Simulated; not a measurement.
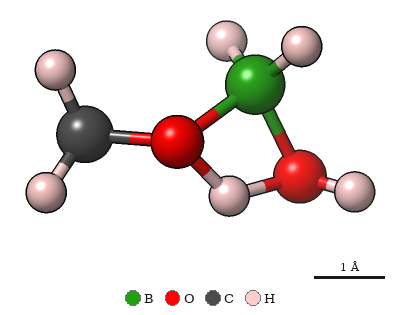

This is the input geometry for a constrained relaxation of CH$_{7}$BO$_{2}$. The picture is a ball-and-stick view, seen face on.

The reaction that was planned forms B1–O7, O2–H6 and breaks B1–O2, H6–O7 (atoms numbered from 1 in input order).

Method: RKS PBE0-D4/def2-SVP.

Input
```yaml
crystal:
  periodic: [false, false, false]
  atoms:
    - {symbol: B, position_ang: [0.106400, 1.064800, 0.317900]}
    - {symbol: O, position_ang: [0.206600, -0.501300, 0.418700]}
    - {symbol: C, position_ang: [-0.854000, -1.308000, -0.028700]}
    - {symbol: H, position_ang: [-0.894300, 1.420800, -0.197900]}
    - {symbol: H, position_ang: [0.407000, 1.561000, 1.347000]}
    - {symbol: H, position_ang: [1.039700, -0.099300, -0.408600]}
    - {symbol: O, position_ang: [1.284400, 1.070200, -0.714900]}
    - {symbol: H, position_ang: [-1.257400, -0.954000, -0.982600]}
    - {symbol: H, position_ang: [-0.484200, -2.330000, -0.144500]}
    - {symbol: H, position_ang: [-1.656100, -1.301100, 0.713400]}
    - {symbol: H, position_ang: [2.101900, 1.376900, -0.319800]}
basis:
  gaussian: {orbitals: def2-SVP}
hamiltonian: {xc: pbe0, dispersion: d4}
relax: {f_tol: 0.04, max_steps: 150, escape_saddle: false, constraints: [{distance: [0, 6]}, {distance: [1, 5]}, {distance: [0, 1]}, {distance: [5, 6]}]}
```

Command:
```bash
dft run in.yaml --threads 4 --pin off --events-out ev --progress --plain --max-ram 9574MiB
```

Q: What does the optimiser find from here?

A: The largest move after the best rigid fit is that of H4, 0.048 Å. Largest moves by element: H 0.048 Å, O 0.020 Å, C 0.006 Å, B 0.004 Å. Among the contacts that change: B1–H4 1.181 → 1.214 Å, C3–H10 1.093 → 1.100 Å, O7–H11 0.958 → 0.964 Å. Bond angles that change, for instance: O2–H6–O7 127.3° → 125.2°. Over 2 geometry steps the energy falls by 0.99 kcal/mol. The largest force component left free by the constraints goes from 0.72 to 0.031 eV/Å.

Final geometry:

```xyz
11

B     0.1066    1.0640    0.3221
O     0.2201   -0.5023    0.4040
C    -0.8528   -1.3048   -0.0341
H    -0.9360    1.3979   -0.2020
H     0.4346    1.5848    1.3686
H     1.0744   -0.1138   -0.4080
O     1.2820    1.0630   -0.7137
H    -1.2616   -0.9556   -0.9978
H    -0.5031   -2.3426   -0.1394
H    -1.6595   -1.2828    0.7140
H     2.0951    1.3922   -0.3136
```

A run of the PBE0-D4/def2-SVP calculation behind this (11 atoms in its input) took 4.2 s of wall time on 4 threads of Arm Neoverse V1. The host was shared, and the program was a development build.
